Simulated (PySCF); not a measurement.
## C$_{4}$H$_{11}$Al: NMR shielding calculation

The run: NMR shielding calculation of C$_{4}$H$_{11}$Al, SMILES C[C](C)(C)[AlH2]. Method and program: GIAO PBE0/pcSseg-1 NMR shielding, non-relativistic, gas phase (PySCF 2.14.0).

The geometry comes from this level: GFN2-xTB, MD frame at 800 fs, 600 K. It belongs to a series of runs on one base structure; here: MD frame at 800 fs, 600 K. Figures and captions count atoms from 1; the log counts them from 0 in places.

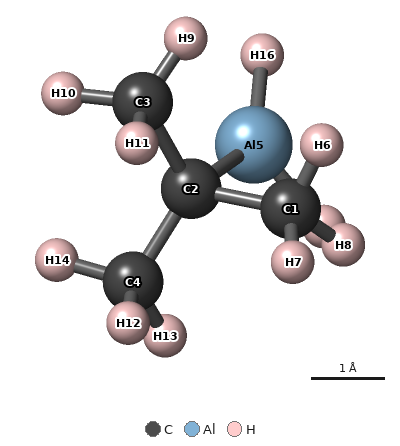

**Figure 1.** The structure (ball-and-stick view, seen at a tilt; atoms are numbered from 1 in the order of the input). Sticks mark near contacts. Bond lengths as drawn: Al–C 2.05 Å, Al–H 1.56 Å, C–C 1.51 to 1.69 Å and C–H 1.02 to 1.15 Å.

**Key numbers**

| quantity | value |
| --- | --- |
| outcome | converged |
| total energy | −401.056950 hartree |
| HOMO | −6.97 eV |
| LUMO | −1.30 eV |
| dipole moment | 1.06 D |
| isotropic shielding, C | 149.4 to 164.0 ppm |
| isotropic shielding, Al | 300.2 ppm |
| isotropic shielding, H | 25.8 to 32.6 ppm |
| hardware | 1 CPU thread, shared host |
| wall time | 34 s |
| peak memory | 0.76 GiB |

**The input**
```
{"job": {"kind": "nmr", "xc": "PBE0", "basis": "pcSseg-1", "pop": false}, "charge": 0, "multiplicity": 1}
C     -1.117400    -1.433600     2.050000
C     -0.948100    -0.009700     1.543300
C     -1.058200     0.946900     2.932800
C     -2.008300     0.287300     0.507800
Al     0.920800    -0.451800     0.833300
H     -0.610100    -1.547500     2.925900
H     -2.148600    -1.785900     2.154100
H     -0.721000    -2.221800     1.329100
H     -0.151000     0.722700     3.473200
H     -1.130400     2.034200     2.609600
H     -2.082900     0.745100     3.210300
H     -3.061400     0.069700     0.814400
H     -1.835900    -0.319200    -0.456700
H     -1.969800     1.392700     0.334400
H      0.798800    -1.710300    -0.072800
H      2.425000    -0.045500     0.980000
```

The first line tells a small driver script what to run in PySCF; the rest is the geometry in Å.

Run as:
```bash
OMP_NUM_THREADS=1 python <driver script> task.json out
```

**Log**
```
coarse grid: 12792 points
cycle   1  E = -400.9776140179  dE =  2.618e-02  |g| = 4.119e-01  |ddm| = 3.285e+00
cycle   2  E = -400.9531965860  dE =  2.442e-02  |g| = 5.186e-01  |ddm| = 8.914e-01
cycle   3  E = -401.0257729815  dE = -7.258e-02  |g| = 6.473e-02  |ddm| = 5.538e-01
cycle   4  E = -401.0266886278  dE = -9.156e-04  |g| = 2.810e-02  |ddm| = 8.280e-02
cycle   5  E = -401.0268765800  dE = -1.880e-04  |g| = 4.740e-03  |ddm| = 2.502e-02
cycle   6  E = -401.0268821029  dE = -5.523e-06  |g| = 1.084e-03  |ddm| = 6.387e-03
final grid: 115816 points
cycle   7  E = -401.0569340289  dE = -2.664e-05  |g| = 7.598e-03  |ddm| = 2.526e-02
cycle   8  E = -401.0569231183  dE =  1.091e-05  |g| = 9.868e-03  |ddm| = 1.646e-02
cycle   9  E = -401.0569494036  dE = -2.629e-05  |g| = 9.171e-04  |ddm| = 9.849e-03
cycle  10  E = -401.0569495940  dE = -1.904e-07  |g| = 2.171e-04  |ddm| = 8.965e-04
cycle  11  E = -401.0569496052  dE = -1.124e-08  |g| = 4.552e-05  |ddm| = 2.225e-04
cycle  12  E = -401.0569496057  dE = -4.802e-10  |g| = 1.349e-05  |ddm| = 6.767e-05
```

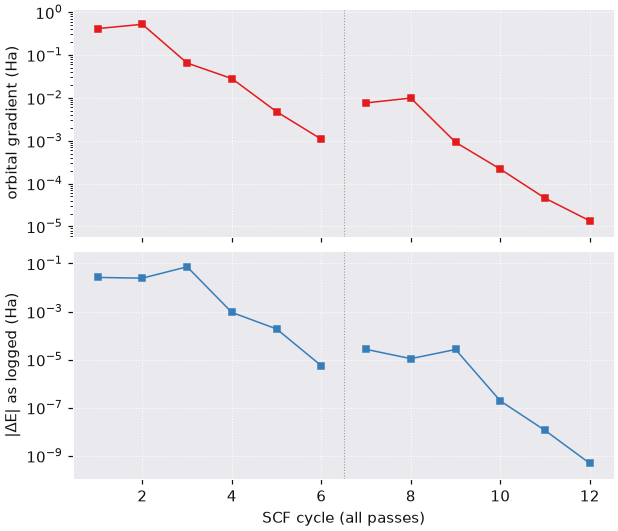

**Figure 2.** Convergence of the self-consistent field: orbital gradient and size of the energy change against the SCF cycle. The dotted line marks the change from a coarse to the final integration grid. The first 6 cycles use a coarse grid, the final grid takes over at cycle 7, and the field converges after 12 cycles in all.

```
converged SCF energy = -401.0569496057

GIAO shielding tensors (ppm)
atom      isotropic    diamagn.    paramagn.     s11        s22        s33       span
  0 C      163.968     252.642     -88.674    146.253    152.820    192.832     46.579
  1 C      150.647     246.647     -96.000    135.570    149.305    167.065     31.495
  2 C      149.379     251.149    -101.770    114.779    151.047    182.312     67.534
  3 C      152.516     247.019     -94.503    131.481    146.358    179.708     48.228
  4 Al     300.227     796.686    -496.459    240.157    302.448    358.078    117.921
  5 H       32.635      33.936      -1.302     27.994     30.570     39.341     11.347
  6 H       30.586      30.886      -0.300     27.076     28.079     36.602      9.526
  7 H       28.468      30.674      -2.206     23.519     27.273     34.611     11.091
  8 H       29.581      30.233      -0.652     25.470     27.480     35.793     10.323
  9 H       29.394      29.776      -0.382     26.042     26.957     35.181      9.139
 10 H       29.952      30.245      -0.293     26.738     29.095     34.021      7.283
 11 H       29.970      30.422      -0.453     26.869     27.630     35.410      8.541
 12 H       28.462      30.105      -1.643     23.759     26.720     34.906     11.147
 13 H       29.216      31.371      -2.155     24.445     27.195     36.007     11.562
 14 H       26.680      31.393      -4.713     24.104     25.778     30.156      6.052
 15 H       25.845      29.692      -3.847     23.202     23.650     30.682      7.480
```

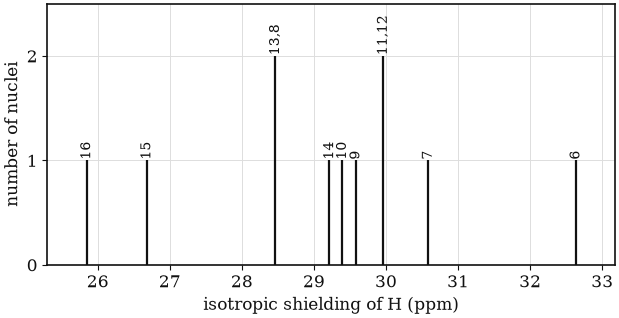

**Figure 3.** Isotropic shieldings of the hydrogen nuclei in this fixed geometry, labelled by atom number; shielding grows to the right, so chemical shift grows to the left. The least shielded is H16 (25.8 ppm), the most shielded H6 (32.6 ppm).

Hardware used: one thread of Intel Xeon at 2.5 GHz. The machine was shared with other jobs.
